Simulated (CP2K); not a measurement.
**CH5Ge (SMILES [CH3][GeH2]) at AM1**

What is the vertical ionisation energy of CH5Ge at AM1? 

Program for the calculation: CP2K 2026.2.

6 further runs of the same task are left out: 1 that didn't finish, 5 set aside as unsound or not needed. Runs told in other sessions of the task aren't counted.

## (1) The structure to begin with

CH5Ge has 7 atoms, charge 0, and is taken as a doublet. As SMILES, `[CH3][GeH2]`. Geometry: relaxed at PBE0-D4/def2-TZVP.

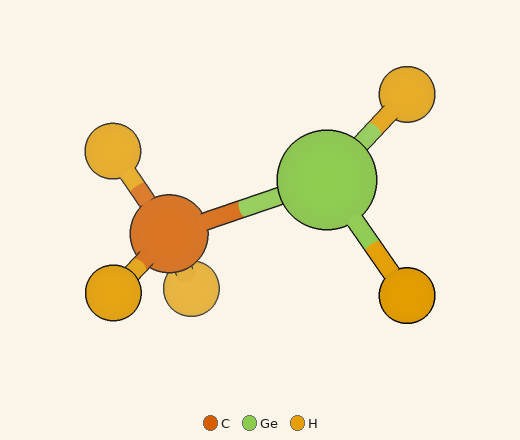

Viewed from a chosen angle; carbon orange, germanium green, hydrogen amber.

## (2) A single-point energy at AM1

File molecule.inp:

```
&global
  project_name molecule
  run_type ENERGY
  print_level MEDIUM
&end global

&force_eval
  method QUICKSTEP
  &dft
    multiplicity 2
    spin_polarized T
    &qs
      method AM1
      eps_default 1.0E-10
      &se
        &coulomb
          cutoff [angstrom] 50
          rc_range [angstrom] 0
        &end coulomb
        &exchange
          cutoff [angstrom] 50
          rc_range [angstrom] 0
        &end exchange
      &end se
    &end qs
    &poisson
      periodic NONE
      poisson_solver ANALYTIC
    &end poisson
    ! SCF settings
    &scf
      scf_guess ATOMIC
      eps_scf 1.0E-06
      max_scf 30
      &ot
        minimizer DIIS
        preconditioner FULL_ALL
      &end ot
      &outer_scf
        eps_scf 1.0E-06
        max_scf 5
      &end outer_scf
    &end scf
    &print
      &moments
        periodic F
        reference COM
        max_moment 1
      &end moments
      &mo_cubes
        nlumo 5
        nhomo -1
        write_cube F
      &end mo_cubes
      &hirshfeld OFF
      &end hirshfeld
    &end print
  &end dft
  ! structure
  &subsys
    ! vacuum box
    &cell
      abc 18.9 19.5 17.9
      periodic NONE
    &end cell
    &coord
      C     -0.247600    -0.809300    -0.206400
      Ge     0.396000     0.824800     0.663000
      H     -1.153200    -1.166400     0.283800
      H      0.513100    -1.588100    -0.157000
      H     -0.473200    -0.603400    -1.255600
      H     -0.673100     1.940800     0.621200
      H      1.699200     1.333700     0.005300
    &end coord
    &topology
      &center_coordinates
      &end center_coordinates
    &end topology
  &end subsys
&end force_eval
```

The run is started by

```sh
$ OMP_NUM_THREADS=1 cp2k.psmp -i molecule.inp -o molecule.out
```

Log:

```text
CP2K| version string:                                       CP2K version 2026.2
[...]
 GLOBAL| Method name                                                        CP2K
[...]
 GLOBAL| Run type                                                         ENERGY
[...]
                             - Atoms:                                          7
[...]
                             - Spherical basis functions:                     13
[...]
 Number of electrons:                                                          7
[...]
     1 OT DIIS     0.15E+00    0.0     0.21973156        -7.7258283750 -7.73E+00
[...]
     8 OT DIIS     0.15E+00    0.0     0.00000045       -10.2178139267 -2.75E-10
  *** SCF run converged in     8 steps ***
  Core-core repulsion energy [eV]:                            430.51984050168687
  Core Hamiltonian energy [eV]:                              -406.70009014034576
  Two-electron integral energy [eV]:                         -603.72121459096832
  Electronic energy [eV]:                                    -708.56069743582998
  Total energy [eV]:                                         -278.04085693414305
  Atomic reference energy [eV]:                               279.09477010862861
  Heat of formation [kcal/mol]:                                24.30381709648052
[...]
 SE_DIPOLE| Moment [Debye]          0.04925624       0.10899003       0.08114587
 SE_DIPOLE| Derivative [a.u.]       0.00000000       0.00000000       0.00000000
 *** WARNING in qs_scf_post_se.F:140 :: Printing of MO cube files not ***
 *** implemented for Semi-Empirical method.                           ***
 ENERGY| Total FORCE_EVAL ( QS ) energy [hartree]            -10.217813926694214
[...]
```

Run time: 0.6 s. Hardware: 1 thread of Arm Neoverse V2, shared host.

## (3) The singlet cation

File mol.inp:

```
&GLOBAL
 PROJECT_NAME mol
 RUN_TYPE ENERGY
 PRINT_LEVEL MEDIUM
&END GLOBAL

&FORCE_EVAL
 METHOD QS
 &DFT
  CHARGE 1
  &QS
   METHOD AM1
   EPS_DEFAULT 1.0E-10
   &SE
    &COULOMB
     CUTOFF [angstrom] 50
     RC_RANGE [angstrom] 0
    &END COULOMB
    &EXCHANGE
     CUTOFF [angstrom] 50
     RC_RANGE [angstrom] 0
    &END EXCHANGE
   &END SE
  &END QS
  &POISSON
   PERIODIC NONE
   POISSON_SOLVER ANALYTIC
  &END POISSON
  &SCF
   SCF_GUESS ATOMIC
   EPS_SCF 1.0E-06
   MAX_SCF 30
   &OT
    MINIMIZER DIIS
    PRECONDITIONER FULL_ALL
   &END OT
   &OUTER_SCF
    EPS_SCF 1.0E-06
    MAX_SCF 5
   &END OUTER_SCF
  &END SCF
  &PRINT
   &MOMENTS
    PERIODIC F
    REFERENCE COM
    MAX_MOMENT 1
   &END MOMENTS
   &MO_CUBES
    NLUMO 5
    NHOMO -1
    WRITE_CUBE F
   &END MO_CUBES
   &HIRSHFELD OFF
   &END HIRSHFELD
  &END PRINT
 &END DFT
 &SUBSYS
  &CELL
   ABC 18.9 19.5 17.9
   PERIODIC NONE
  &END CELL
  &COORD
   C     -0.247600    -0.809300    -0.206400
   Ge     0.396000     0.824800     0.663000
   H     -1.153200    -1.166400     0.283800
   H      0.513100    -1.588100    -0.157000
   H     -0.473200    -0.603400    -1.255600
   H     -0.673100     1.940800     0.621200
   H      1.699200     1.333700     0.005300
  &END COORD
  &TOPOLOGY
   &CENTER_COORDINATES
   &END CENTER_COORDINATES
  &END TOPOLOGY
 &END SUBSYS
&END FORCE_EVAL
```

The run is started by

```sh
$ OMP_NUM_THREADS=1 cp2k.psmp mol.inp > mol.out
```

Log:

```text
CP2K| version string:                                       CP2K version 2026.2
[...]
 GLOBAL| Method name                                                        CP2K
[...]
 GLOBAL| Run type                                                         ENERGY
[...]
                             - Atoms:                                          7
[...]
                             - Spherical basis functions:                     13
[...]
 Number of electrons:                                                         12
[...]
     1 OT DIIS     0.15E+00    0.0     0.49003469        -7.2750081285 -7.28E+00
[...]
     7 OT DIIS     0.15E+00    0.0     0.00000072        -9.8994109675 -3.27E-11
  *** SCF run converged in     7 steps ***
  Core-core repulsion energy [eV]:                            430.51984050168687
  Core Hamiltonian energy [eV]:                              -383.16558685478907
  Two-electron integral energy [eV]:                         -633.46185087482399
  Electronic energy [eV]:                                    -699.89651229220101
  Total energy [eV]:                                         -269.37667179051419
  Atomic reference energy [eV]:                               279.09477010862861
  Heat of formation [kcal/mol]:                               224.10468885574826
[...]
 SE_DIPOLE| Moment [Debye]         -0.54686667      -0.30434995      -1.81126297
 SE_DIPOLE| Derivative [a.u.]       0.00000000       0.00000000       0.00000000
 *** WARNING in qs_scf_post_se.F:140 :: Printing of MO cube files not ***
 *** implemented for Semi-Empirical method.                           ***
 ENERGY| Total FORCE_EVAL ( QS ) energy [hartree]             -9.899410967502511
[...]
```

It took 0.38 s on 1 thread of Arm Neoverse V2, shared host.

## (4) Summary of results

At AM1:

| quantity | value |
| --- | --- |
| doublet CH5Ge: total energy | -10.21781 Eh |
| doublet CH5Ge: dipole moment | 0.14 D |
| doublet CH5Ge: heat of formation | 24.3 kcal/mol |
| singlet cation: total energy | -9.89941 Eh |
| singlet cation: heat of formation | 224.1 kcal/mol |
| vertical ionisation energy (to the singlet cation) | 8.664 eV |

**Reading.** The vertical ionisation energy comes to 8.66 eV (200 kcal/mol). Only the singlet of the ionised species was computed; a triplet could lie lower.
